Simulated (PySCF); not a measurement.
H₃NSi (SMILES N=[SiH2])

```xyz
5

N     0.3110   -0.3438    1.1016
Si   -0.1736   -0.0596   -0.4001
H     0.7668    0.3872    1.6449
H    -0.8281   -1.1640   -1.1423
H    -0.0644    1.1895   -1.2191
```

Geometry: PBE0-D3(BJ)/def2-SVP.

The calculation used wB97X-D/def2-SVPD, SCF density, gas phase (PySCF 2.14.0).

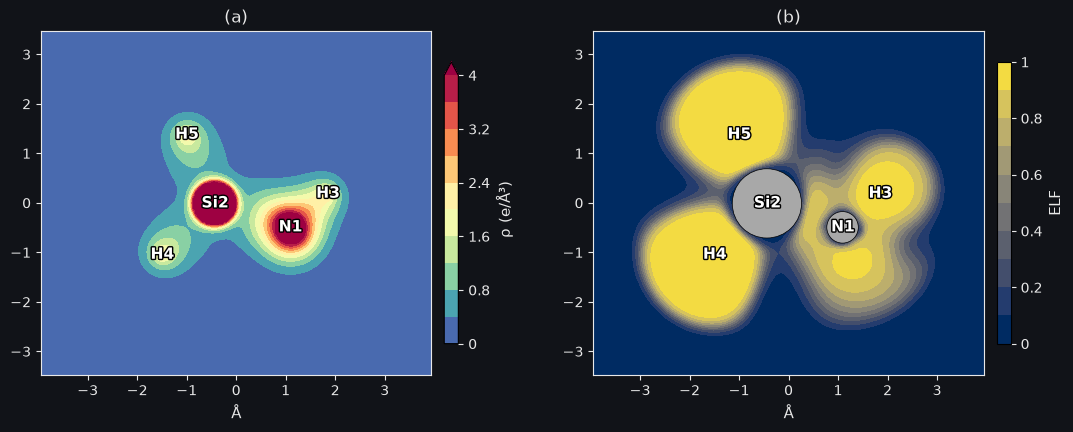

Figure 1. (a) electron density; (b) ELF on the molecular plane. Grey discs cover the atomic cores in the ELF map.

> Read the bonding off the picture.

- The plane passes through N, Si and H nuclei.
- Si–N (1.60 Å): ρ is about 1.3 e/Å³ halfway; the ELF peaks at about 0.90 between the atoms; a polar covalent bond.
- N–H (1.02 Å): the density is about 2.7 e/Å³ at the midpoint; the ELF climbs to about 1 towards the hydrogen, as it does in any bond to H (a covalent bond by its length).
- Si–H (1.48 Å): ρ is about 0.79 e/Å³ halfway; the ELF climbs to about 1 towards the hydrogen.
- The ELF also peaks beside N1, away from the bonds: lone-pair regions.

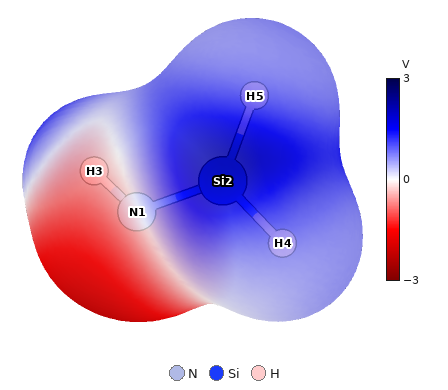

Figure 2. The electrostatic potential painted on the density surface at 0.002 e/bohr³, seen at a tilt; red is negative and blue positive.

> Which sites attract a positive test charge, and which a negative one?

A positive charge is drawn to the negative regions and a negative charge to the positive ones. The most negative region (about −2.1 V) lies over N1, the most positive (about +2.2 V) over Si2. N1 is a likely acceptor of a hydrogen bond.

> What dipole moment does the calculation give?

Its dipole moment is 2.62 D.

Timing: the TDDFT wB97X-D/def2-SVPD run behind this (5 atoms in its input) took 2.5 s (wall time) on one thread of Arm Neoverse V2, with a peak memory of 0.32 GiB. The host was shared with other jobs.
